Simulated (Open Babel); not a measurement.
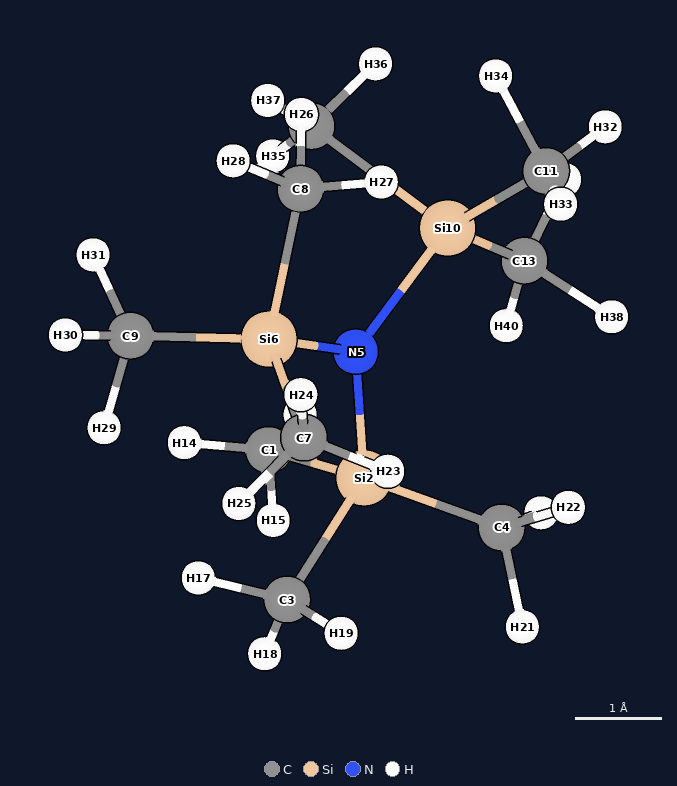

*The structure as given in the input (ball-and-stick view, seen at a tilt; atoms are numbered from 1 in the order of the input).*

# Optimise calculation, with input and output: C$_{9}$H$_{27}$NSi$_{3}$ (part 1 of 2)

System: C$_{9}$H$_{27}$NSi$_{3}$, SMILES C[Si](C)(C)N([Si](C)(C)C)[Si](C)(C)C.
Method: GAFF (Open Babel 3.2.1).

The atoms were displaced at random from an optimised geometry.

The program's output:
```
A T O M   T Y P E S

IDX	TYPE	RING
1	c3	NO
2	Si	NO
3	c3	NO
4	c3	NO
5	n3	NO
6	Si	NO
7	c3	NO
8	c3	NO
9	c3	NO
10	Si	NO
11	c3	NO
12	c3	NO
13	c3	NO
14	hc	NO
15	hc	NO
16	hc	NO
17	hc	NO
18	hc	NO
19	hc	NO
20	hc	NO
21	hc	NO
22	hc	NO
23	hc	NO
24	hc	NO
25	hc	NO
26	hc	NO
27	hc	NO
28	hc	NO
29	hc	NO
30	hc	NO
31	hc	NO
32	hc	NO
33	hc	NO
34	hc	NO
35	hc	NO
36	hc	NO
37	hc	NO
38	hc	NO
39	hc	NO
40	hc	NO

C H A R G E S

IDX	CHARGE
1	0.000000
2	0.000000
3	0.000000
4	0.000000
5	0.000000
6	0.000000
7	0.000000
8	0.000000
9	0.000000
10	0.000000
11	0.000000
12	0.000000
13	0.000000
14	0.000000
15	0.000000
16	0.000000
17	0.000000
18	0.000000
19	0.000000
20	0.000000
21	0.000000
22	0.000000
23	0.000000
24	0.000000
25	0.000000
26	0.000000
27	0.000000
28	0.000000
29	0.000000
30	0.000000
31	0.000000
32	0.000000
33	0.000000
34	0.000000
35	0.000000
36	0.000000
37	0.000000
38	0.000000
39	0.000000
40	0.000000

S E T T I N G   U P   C A L C U L A T I O N S

SETTING UP BOND CALCULATIONS...
COULD NOT FIND PARAMETERS FOR BOND Si-c3, USING DEFAULT PARAMETERS
COULD NOT FIND PARAMETERS FOR BOND c3-Si, USING DEFAULT PARAMETERS
COULD NOT FIND PARAMETERS FOR BOND c3-Si, USING DEFAULT PARAMETERS
COULD NOT FIND PARAMETERS FOR BOND n3-Si, USING DEFAULT PARAMETERS
COULD NOT FIND PARAMETERS FOR BOND Si-n3, USING DEFAULT PARAMETERS
COULD NOT FIND PARAMETERS FOR BOND c3-Si, USING DEFAULT PARAMETERS
COULD NOT FIND PARAMETERS FOR BOND c3-Si, USING DEFAULT PARAMETERS
COULD NOT FIND PARAMETERS FOR BOND c3-Si, USING DEFAULT PARAMETERS
COULD NOT FIND PARAMETERS FOR BOND Si-n3, USING DEFAULT PARAMETERS
COULD NOT FIND PARAMETERS FOR BOND c3-Si, USING DEFAULT PARAMETERS
COULD NOT FIND PARAMETERS FOR BOND c3-Si, USING DEFAULT PARAMETERS
COULD NOT FIND PARAMETERS FOR BOND c3-Si, USING DEFAULT PARAMETERS
SETTING UP ANGLE CALCULATIONS...
COULD NOT FIND PARAMETERS FOR ANGLE Si-c3-hc, USING DEFAULT PARAMETERS
COULD NOT FIND PARAMETERS FOR ANGLE Si-c3-hc, USING DEFAULT PARAMETERS
COULD NOT FIND PARAMETERS FOR ANGLE Si-c3-hc, USING DEFAULT PARAMETERS
COULD NOT FIND PARAMETERS FOR ANGLE c3-Si-c3, USING DEFAULT PARAMETERS
COULD NOT FIND PARAMETERS FOR ANGLE c3-Si-c3, USING DEFAULT PARAMETERS
COULD NOT FIND PARAMETERS FOR ANGLE c3-Si-n3, USING DEFAULT PARAMETERS
COULD NOT FIND PARAMETERS FOR ANGLE c3-Si-c3, USING DEFAULT PARAMETERS
COULD NOT FIND PARAMETERS FOR ANGLE c3-Si-n3, USING DEFAULT PARAMETERS
COULD NOT FIND PARAMETERS FOR ANGLE c3-Si-n3, USING DEFAULT PARAMETERS
COULD NOT FIND PARAMETERS FOR ANGLE Si-c3-hc, USING DEFAULT PARAMETERS
COULD NOT FIND PARAMETERS FOR ANGLE Si-c3-hc, USING DEFAULT PARAMETERS
COULD NOT FIND PARAMETERS FOR ANGLE Si-c3-hc, USING DEFAULT PARAMETERS
COULD NOT FIND PARAMETERS FOR ANGLE Si-c3-hc, USING DEFAULT PARAMETERS
COULD NOT FIND PARAMETERS FOR ANGLE Si-c3-hc, USING DEFAULT PARAMETERS
COULD NOT FIND PARAMETERS FOR ANGLE Si-c3-hc, USING DEFAULT PARAMETERS
COULD NOT FIND PARAMETERS FOR ANGLE Si-n3-Si, USING DEFAULT PARAMETERS
COULD NOT FIND PARAMETERS FOR ANGLE Si-n3-Si, USING DEFAULT PARAMETERS
COULD NOT FIND PARAMETERS FOR ANGLE Si-n3-Si, USING DEFAULT PARAMETERS
COULD NOT FIND PARAMETERS FOR ANGLE n3-Si-c3, USING DEFAULT PARAMETERS
COULD NOT FIND PARAMETERS FOR ANGLE n3-Si-c3, USING DEFAULT PARAMETERS
COULD NOT FIND PARAMETERS FOR ANGLE n3-Si-c3, USING DEFAULT PARAMETERS
COULD NOT FIND PARAMETERS FOR ANGLE c3-Si-c3, USING DEFAULT PARAMETERS
COULD NOT FIND PARAMETERS FOR ANGLE c3-Si-c3, USING DEFAULT PARAMETERS
COULD NOT FIND PARAMETERS FOR ANGLE c3-Si-c3, USING DEFAULT PARAMETERS
COULD NOT FIND PARAMETERS FOR ANGLE Si-c3-hc, USING DEFAULT PARAMETERS
COULD NOT FIND PARAMETERS FOR ANGLE Si-c3-hc, USING DEFAULT PARAMETERS
COULD NOT FIND PARAMETERS FOR ANGLE Si-c3-hc, USING DEFAULT PARAMETERS
COULD NOT FIND PARAMETERS FOR ANGLE Si-c3-hc, USING DEFAULT PARAMETERS
COULD NOT FIND PARAMETERS FOR ANGLE Si-c3-hc, USING DEFAULT PARAMETERS
COULD NOT FIND PARAMETERS FOR ANGLE Si-c3-hc, USING DEFAULT PARAMETERS
COULD NOT FIND PARAMETERS FOR ANGLE Si-c3-hc, USING DEFAULT PARAMETERS
COULD NOT FIND PARAMETERS FOR ANGLE Si-c3-hc, USING DEFAULT PARAMETERS
COULD NOT FIND PARAMETERS FOR ANGLE Si-c3-hc, USING DEFAULT PARAMETERS
COULD NOT FIND PARAMETERS FOR ANGLE n3-Si-c3, USING DEFAULT PARAMETERS
COULD NOT FIND PARAMETERS FOR ANGLE n3-Si-c3, USING DEFAULT PARAMETERS
COULD NOT FIND PARAMETERS FOR ANGLE n3-Si-c3, USING DEFAULT PARAMETERS
COULD NOT FIND PARAMETERS FOR ANGLE c3-Si-c3, USING DEFAULT PARAMETERS
COULD NOT FIND PARAMETERS FOR ANGLE c3-Si-c3, USING DEFAULT PARAMETERS
COULD NOT FIND PARAMETERS FOR ANGLE c3-Si-c3, USING DEFAULT PARAMETERS
COULD NOT FIND PARAMETERS FOR ANGLE Si-c3-hc, USING DEFAULT PARAMETERS
COULD NOT FIND PARAMETERS FOR ANGLE Si-c3-hc, USING DEFAULT PARAMETERS
COULD NOT FIND PARAMETERS FOR ANGLE Si-c3-hc, USING DEFAULT PARAMETERS
COULD NOT FIND PARAMETERS FOR ANGLE Si-c3-hc, USING DEFAULT PARAMETERS
COULD NOT FIND PARAMETERS FOR ANGLE Si-c3-hc, USING DEFAULT PARAMETERS
COULD NOT FIND PARAMETERS FOR ANGLE Si-c3-hc, USING DEFAULT PARAMETERS
COULD NOT FIND PARAMETERS FOR ANGLE Si-c3-hc, USING DEFAULT PARAMETERS
COULD NOT FIND PARAMETERS FOR ANGLE Si-c3-hc, USING DEFAULT PARAMETERS
COULD NOT FIND PARAMETERS FOR ANGLE Si-c3-hc, USING DEFAULT PARAMETERS
SETTING UP TORSION CALCULATIONS...
COULD NOT FIND PARAMETERS FOR TORSION c3-Si-c3-hc, USING DEFAULT PARAMETERS
COULD NOT FIND PARAMETERS FOR TORSION c3-Si-c3-hc, USING DEFAULT PARAMETERS
COULD NOT FIND PARAMETERS FOR TORSION c3-Si-c3-hc, USING DEFAULT PARAMETERS
COULD NOT FIND PARAMETERS FOR TORSION c3-Si-c3-hc, USING DEFAULT PARAMETERS
COULD NOT FIND PARAMETERS FOR TORSION c3-Si-c3-hc, USING DEFAULT PARAMETERS
COULD NOT FIND PARAMETERS FOR TORSION c3-Si-c3-hc, USING DEFAULT PARAMETERS
COULD NOT FIND PARAMETERS FOR TORSION n3-Si-c3-hc, USING DEFAULT PARAMETERS
COULD NOT FIND PARAMETERS FOR TORSION n3-Si-c3-hc, USING DEFAULT PARAMETERS
COULD NOT FIND PARAMETERS FOR TORSION n3-Si-c3-hc, USING DEFAULT PARAMETERS
COULD NOT FIND PARAMETERS FOR TORSION hc-c3-Si-c3, USING DEFAULT PARAMETERS
COULD NOT FIND PARAMETERS FOR TORSION hc-c3-Si-c3, USING DEFAULT PARAMETERS
COULD NOT FIND PARAMETERS FOR TORSION hc-c3-Si-n3, USING DEFAULT PARAMETERS
COULD NOT FIND PARAMETERS FOR TORSION hc-c3-Si-c3, USING DEFAULT PARAMETERS
COULD NOT FIND PARAMETERS FOR TORSION hc-c3-Si-c3, USING DEFAULT PARAMETERS
COULD NOT FIND PARAMETERS FOR TORSION hc-c3-Si-n3, USING DEFAULT PARAMETERS
COULD NOT FIND PARAMETERS FOR TORSION hc-c3-Si-c3, USING DEFAULT PARAMETERS
COULD NOT FIND PARAMETERS FOR TORSION hc-c3-Si-c3, USING DEFAULT PARAMETERS
COULD NOT FIND PARAMETERS FOR TORSION hc-c3-Si-n3, USING DEFAULT PARAMETERS
COULD NOT FIND PARAMETERS FOR TORSION hc-c3-Si-c3, USING DEFAULT PARAMETERS
COULD NOT FIND PARAMETERS FOR TORSION hc-c3-Si-c3, USING DEFAULT PARAMETERS
COULD NOT FIND PARAMETERS FOR TORSION hc-c3-Si-n3, USING DEFAULT PARAMETERS
COULD NOT FIND PARAMETERS FOR TORSION hc-c3-Si-c3, USING DEFAULT PARAMETERS
COULD NOT FIND PARAMETERS FOR TORSION hc-c3-Si-c3, USING DEFAULT PARAMETERS
COULD NOT FIND PARAMETERS FOR TORSION hc-c3-Si-n3, USING DEFAULT PARAMETERS
COULD NOT FIND PARAMETERS FOR TORSION hc-c3-Si-c3, USING DEFAULT PARAMETERS
COULD NOT FIND PARAMETERS FOR TORSION hc-c3-Si-c3, USING DEFAULT PARAMETERS
COULD NOT FIND PARAMETERS FOR TORSION hc-c3-Si-n3, USING DEFAULT PARAMETERS
COULD NOT FIND PARAMETERS FOR TORSION Si-n3-Si-c3, USING DEFAULT PARAMETERS
COULD NOT FIND PARAMETERS FOR TORSION Si-n3-Si-c3, USING DEFAULT PARAMETERS
COULD NOT FIND PARAMETERS FOR TORSION Si-n3-Si-c3, USING DEFAULT PARAMETERS
COULD NOT FIND PARAMETERS FOR TORSION Si-n3-Si-c3, USING DEFAULT PARAMETERS
COULD NOT FIND PARAMETERS FOR TORSION Si-n3-Si-c3, USING DEFAULT PARAMETERS
COULD NOT FIND PARAMETERS FOR TORSION Si-n3-Si-c3, USING DEFAULT PARAMETERS
COULD NOT FIND PARAMETERS FOR TORSION c3-Si-n3-Si, USING DEFAULT PARAMETERS
COULD NOT FIND PARAMETERS FOR TORSION c3-Si-n3-Si, USING DEFAULT PARAMETERS
COULD NOT FIND PARAMETERS FOR TORSION c3-Si-n3-Si, USING DEFAULT PARAMETERS
COULD NOT FIND PARAMETERS FOR TORSION c3-Si-n3-Si, USING DEFAULT PARAMETERS
COULD NOT FIND PARAMETERS FOR TORSION c3-Si-n3-Si, USING DEFAULT PARAMETERS
COULD NOT FIND PARAMETERS FOR TORSION c3-Si-n3-Si, USING DEFAULT PARAMETERS
COULD NOT FIND PARAMETERS FOR TORSION hc-c3-Si-n3, USING DEFAULT PARAMETERS
COULD NOT FIND PARAMETERS FOR TORSION hc-c3-Si-c3, USING DEFAULT PARAMETERS
COULD NOT FIND PARAMETERS FOR TORSION hc-c3-Si-c3, USING DEFAULT PARAMETERS
COULD NOT FIND PARAMETERS FOR TORSION hc-c3-Si-n3, USING DEFAULT PARAMETERS
COULD NOT FIND PARAMETERS FOR TORSION hc-c3-Si-c3, USING DEFAULT PARAMETERS
COULD NOT FIND PARAMETERS FOR TORSION hc-c3-Si-c3, USING DEFAULT PARAMETERS
COULD NOT FIND PARAMETERS FOR TORSION hc-c3-Si-n3, USING DEFAULT PARAMETERS
COULD NOT FIND PARAMETERS FOR TORSION hc-c3-Si-c3, USING DEFAULT PARAMETERS
COULD NOT FIND PARAMETERS FOR TORSION hc-c3-Si-c3, USING DEFAULT PARAMETERS
COULD NOT FIND PARAMETERS FOR TORSION hc-c3-Si-n3, USING DEFAULT PARAMETERS
COULD NOT FIND PARAMETERS FOR TORSION hc-c3-Si-c3, USING DEFAULT PARAMETERS
COULD NOT FIND PARAMETERS FOR TORSION hc-c3-Si-c3, USING DEFAULT PARAMETERS
COULD NOT FIND PARAMETERS FOR TORSION hc-c3-Si-n3, USING DEFAULT PARAMETERS
COULD NOT FIND PARAMETERS FOR TORSION hc-c3-Si-c3, USING DEFAULT PARAMETERS
COULD NOT FIND PARAMETERS FOR TORSION hc-c3-Si-c3, USING DEFAULT PARAMETERS
COULD NOT FIND PARAMETERS FOR TORSION hc-c3-Si-n3, USING DEFAULT PARAMETERS
COULD NOT FIND PARAMETERS FOR TORSION hc-c3-Si-c3, USING DEFAULT PARAMETERS
COULD NOT FIND PARAMETERS FOR TORSION hc-c3-Si-c3, USING DEFAULT PARAMETERS
COULD NOT FIND PARAMETERS FOR TORSION hc-c3-Si-n3, USING DEFAULT PARAMETERS
COULD NOT FIND PARAMETERS FOR TORSION hc-c3-Si-c3, USING DEFAULT PARAMETERS
COULD NOT FIND PARAMETERS FOR TORSION hc-c3-Si-c3, USING DEFAULT PARAMETERS
COULD NOT FIND PARAMETERS FOR TORSION hc-c3-Si-n3, USING DEFAULT PARAMETERS
COULD NOT FIND PARAMETERS FOR TORSION hc-c3-Si-c3, USING DEFAULT PARAMETERS
COULD NOT FIND PARAMETERS FOR TORSION hc-c3-Si-c3, USING DEFAULT PARAMETERS
COULD NOT FIND PARAMETERS FOR TORSION hc-c3-Si-n3, USING DEFAULT PARAMETERS
COULD NOT FIND PARAMETERS FOR TORSION hc-c3-Si-c3, USING DEFAULT PARAMETERS
COULD NOT FIND PARAMETERS FOR TORSION hc-c3-Si-c3, USING DEFAULT PARAMETERS
COULD NOT FIND PARAMETERS FOR TORSION c3-Si-n3-Si, USING DEFAULT PARAMETERS
COULD NOT FIND PARAMETERS FOR TORSION c3-Si-n3-Si, USING DEFAULT PARAMETERS
COULD NOT FIND PARAMETERS FOR TORSION c3-Si-n3-Si, USING DEFAULT PARAMETERS
COULD NOT FIND PARAMETERS FOR TORSION c3-Si-n3-Si, USING DEFAULT PARAMETERS
COULD NOT FIND PARAMETERS FOR TORSION c3-Si-n3-Si, USING DEFAULT PARAMETERS
COULD NOT FIND PARAMETERS FOR TORSION c3-Si-n3-Si, USING DEFAULT PARAMETERS
COULD NOT FIND PARAMETERS FOR TORSION hc-c3-Si-n3, USING DEFAULT PARAMETERS
COULD NOT FIND PARAMETERS FOR TORSION hc-c3-Si-c3, USING DEFAULT PARAMETERS
COULD NOT FIND PARAMETERS FOR TORSION hc-c3-Si-c3, USING DEFAULT PARAMETERS
COULD NOT FIND PARAMETERS FOR TORSION hc-c3-Si-n3, USING DEFAULT PARAMETERS
COULD NOT FIND PARAMETERS FOR TORSION hc-c3-Si-c3, USING DEFAULT PARAMETERS
COULD NOT FIND PARAMETERS FOR TORSION hc-c3-Si-c3, USING DEFAULT PARAMETERS
COULD NOT FIND PARAMETERS FOR TORSION hc-c3-Si-n3, USING DEFAULT PARAMETERS
COULD NOT FIND PARAMETERS FOR TORSION hc-c3-Si-c3, USING DEFAULT PARAMETERS
COULD NOT FIND PARAMETERS FOR TORSION hc-c3-Si-c3, USING DEFAULT PARAMETERS
COULD NOT FIND PARAMETERS FOR TORSION hc-c3-Si-n3, USING DEFAULT PARAMETERS
COULD NOT FIND PARAMETERS FOR TORSION hc-c3-Si-c3, USING DEFAULT PARAMETERS
COULD NOT FIND PARAMETERS FOR TORSION hc-c3-Si-c3, USING DEFAULT PARAMETERS
COULD NOT FIND PARAMETERS FOR TORSION hc-c3-Si-n3, USING DEFAULT PARAMETERS
COULD NOT FIND PARAMETERS FOR TORSION hc-c3-Si-c3, USING DEFAULT PARAMETERS
COULD NOT FIND PARAMETERS FOR TORSION hc-c3-Si-c3, USING DEFAULT PARAMETERS
COULD NOT FIND PARAMETERS FOR TORSION hc-c3-Si-n3, USING DEFAULT PARAMETERS
COULD NOT FIND PARAMETERS FOR TORSION hc-c3-Si-c3, USING DEFAULT PARAMETERS
COULD NOT FIND PARAMETERS FOR TORSION hc-c3-Si-c3, USING DEFAULT PARAMETERS
COULD NOT FIND PARAMETERS FOR TORSION hc-c3-Si-n3, USING DEFAULT PARAMETERS
COULD NOT FIND PARAMETERS FOR TORSION hc-c3-Si-c3, USING DEFAULT PARAMETERS
COULD NOT FIND PARAMETERS FOR TORSION hc-c3-Si-c3, USING DEFAULT PARAMETERS
COULD NOT FIND PARAMETERS FOR TORSION hc-c3-Si-n3, USING DEFAULT PARAMETERS
COULD NOT FIND PARAMETERS FOR TORSION hc-c3-Si-c3, USING DEFAULT PARAMETERS
COULD NOT FIND PARAMETERS FOR TORSION hc-c3-Si-c3, USING DEFAULT PARAMETERS
COULD NOT FIND PARAMETERS FOR TORSION hc-c3-Si-n3, USING DEFAULT PARAMETERS
COULD NOT FIND PARAMETERS FOR TORSION hc-c3-Si-c3, USING DEFAULT PARAMETERS
COULD NOT FIND PARAMETERS FOR TORSION hc-c3-Si-c3, USING DEFAULT PARAMETERS
SETTING UP IMPROPER TORSION CALCULATIONS...
SETTING UP VAN DER WAALS CALCULATIONS...
COULD NOT FIND VDW PARAMETERS FOR ATOM Si, USING HYDROGEN VDW PARAMETERS
COULD NOT FIND VDW PARAMETERS FOR ATOM Si, USING HYDROGEN VDW PARAMETERS
COULD NOT FIND VDW PARAMETERS FOR ATOM Si, USING HYDROGEN VDW PARAMETERS
COULD NOT FIND VDW PARAMETERS FOR ATOM Si, USING HYDROGEN VDW PARAMETERS
COULD NOT FIND VDW PARAMETERS FOR ATOM Si, USING HYDROGEN VDW PARAMETERS
COULD NOT FIND VDW PARAMETERS FOR ATOM Si, USING HYDROGEN VDW PARAMETERS
COULD NOT FIND VDW PARAMETERS FOR ATOM Si, USING HYDROGEN VDW PARAMETERS
COULD NOT FIND VDW PARAMETERS FOR ATOM Si, USING HYDROGEN VDW PARAMETERS
COULD NOT FIND VDW PARAMETERS FOR ATOM Si, USING HYDROGEN VDW PARAMETERS
COULD NOT FIND VDW PARAMETERS FOR ATOM Si, USING HYDROGEN VDW PARAMETERS
COULD NOT FIND VDW PARAMETERS FOR ATOM Si, USING HYDROGEN VDW PARAMETERS
COULD NOT FIND VDW PARAMETERS FOR ATOM Si, USING HYDROGEN VDW PARAMETERS
COULD NOT FIND VDW PARAMETERS FOR ATOM Si, USING HYDROGEN VDW PARAMETERS
COULD NOT FIND VDW PARAMETERS FOR ATOM Si, USING HYDROGEN VDW PARAMETERS
```

Time and hardware: the Open Babel run behind this (40 atoms in its input) took 0.04 s of wall time on one thread of Intel Xeon Platinum 8375C (Ice Lake). Launch command: `obabel mol.sdf -oxyz -O result.xyz --minimize --ff GAFF --log`. The host was shared, so the time is rough.
